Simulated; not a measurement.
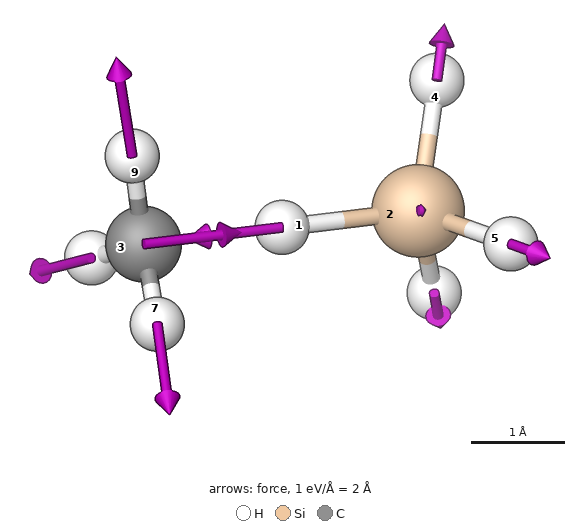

Starting geometry of CH$_{7}$Si (multiplicity 2) with the computed forces as purple arrows. Style: ball-and-stick. Shown at a tilt.

Theory: UKS PBE-D4/def2-SVP.

Input file:
```yaml
crystal:
  periodic: [false, false, false]
  atoms:
    - {symbol: H, position_ang: [-0.076918, -0.012094, -0.041791]}
    - {symbol: Si, position_ang: [1.327887, 0.221831, 0.684278]}
    - {symbol: C, position_ang: [-1.509859, -0.252207, -0.778353]}
    - {symbol: H, position_ang: [1.306672, 1.520898, 1.408492]}
    - {symbol: H, position_ang: [1.577860, -0.877501, 1.654593]}
    - {symbol: H, position_ang: [2.417711, 0.241116, -0.327847]}
    - {symbol: H, position_ang: [-1.513039, -1.332986, -0.852922]}
    - {symbol: H, position_ang: [-1.351166, 0.301003, -1.696215]}
    - {symbol: H, position_ang: [-2.179248, 0.189939, -0.050334]}
basis:
  gaussian: {orbitals: def2-SVP}
magnetization: {spin_polarized: true, initial_magnetization: 1}
hamiltonian: {xc: pbe, dispersion: d4}
relax: {f_tol: 0.03, max_steps: 60, escape_saddle: false}
```

Command:
```bash
dft run in.yaml --threads 2 --pin off --events-out ev --progress --plain --max-ram 4352MiB
```

Q: Is this structure relaxed? If not, where do the atoms go?

A: It isn't relaxed: the largest force vector, on H atoms, is 0.62 eV/Å. The final displacements have little in common with the starting forces (cosine between the two patterns 0.27). After 10 accepted moves (11 points after the start) the energy has fallen by 0.915 eV. Largest force component: 0.62 eV/Å at the start, 0.014 eV/Å at the end. The line search rejected the trial step at point 4 of the run, counted from 0. The atom that moves furthest after the best rigid fit is H1 (0.82 Å). Largest moves by element: H 0.82 Å, Si 0.67 Å, C 0.30 Å. Among the contacts that change: H1–Si2 1.599 → 3.081 Å, H1–C3 1.629 → 1.108 Å, C3–H7 1.083 → 1.106 Å, Si2–H4 1.487 → 1.504 Å. New bonds form: H1–C3 (1.63 → 1.11 Å). Bonds break: H1–Si2 (1.60 → 3.08 Å). Bond angles that change, for instance: H7–C3–H8 116.8° → 109.5°, H4–Si2–H5 109.3° → 111.4°. The run took 6 s on 2 threads of AMD EPYC 9R45, with other jobs on the host.
